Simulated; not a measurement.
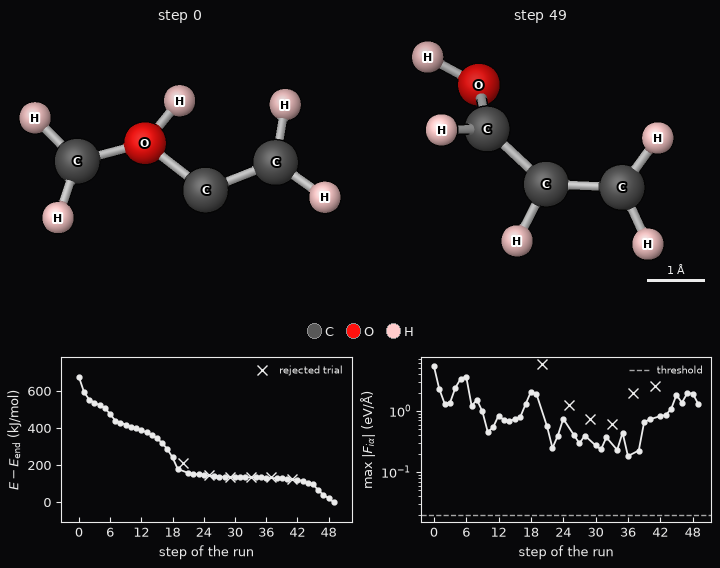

First and last geometry of a relaxation of C₃H₅O (charge +1), with the history of the run. The picture is a ball-and-stick view, seen at a tilt.

The run was meant to prepare an end point of a later path (hydrogen shift) calculation, from a guessed geometry; whether the relaxed structure still is that end point isn't judged here.

Theory: RKS PBE0-D4/def2-SVP.

Input file:
```yaml
crystal:
  periodic: [false, false, false]
  atoms:
    - { symbol: C, position_ang: [-0.18587, 1.57171, -0.69626] }
    - { symbol: C, position_ang: [0.13889, 0.2933, -0.50411] }
    - { symbol: O, position_ang: [-0.21782, -0.29893, 0.67804] }
    - { symbol: C, position_ang: [0.01709, -1.47414, 0.99033] }
    - { symbol: H, position_ang: [0.07478, 2.07959, -1.61073] }
    - { symbol: H, position_ang: [-0.71676, 2.13758, 0.05524] }
    - { symbol: H, position_ang: [-0.63675, 0.53884, 0.99858] }
    - { symbol: H, position_ang: [-0.3274, -1.80874, 1.96788] }
    - { symbol: H, position_ang: [0.54579, -2.17555, 0.33935] }
total_charge: 1
basis:
  gaussian: { orbitals: def2-SVP }
hamiltonian:
  xc: pbe0
  dispersion: d4
relax:
  f_tol: 0.02
  max_steps: 50
```

Run as
```bash
dft run input.yaml --threads 1 --pin off --max-ram 2048MiB --backend cpu --events-out ev --progress --plain --runs-dir out
```

**Did the run converge, and what did it change?**

The relaxation stopped without meeting its thresholds, so the last structure isn't shown to be converged. It used up its limit of 50 steps. The atom that moves furthest after the best rigid fit is H6 (2.52 Å). Largest moves by element: H 2.52 Å, O 1.45 Å, C 1.04 Å. Among the contacts that change: C2–H9 2.640 → 1.124 Å, C2–O3 1.369 → 2.356 Å, C4–H9 1.093 → 2.036 Å, C2–C4 2.318 → 1.422 Å. New bonds form: C2–C4 (2.32 → 1.42 Å), C2–H9 (2.64 → 1.12 Å). Bonds break: C2–O3 (1.37 → 2.36 Å), C4–H9 (1.09 → 2.04 Å). Among the angles between lasting bonds that change: C4–O3–H7 143.3° → 112.9°, C2–C1–H6 121.5° → 116.5°, C2–C1–H5 121.0° → 124.3°. The energy falls by 676.6 kJ/mol in 43 accepted moves (49 points after the start). The largest force component goes from 5.5 to 1.3 eV/Å. The line search rejected the trial steps at points 20, 25, 29, 33, 37, 41 of the run, counted from 0.

Run time: the PBE0-D4/def2-SVP relaxation behind this (9 atoms in its input) lasted 2.1 min of wall time on one thread of Arm Neoverse V1, with a peak memory of 0.14 GiB. The host was shared, and the program was a development build.
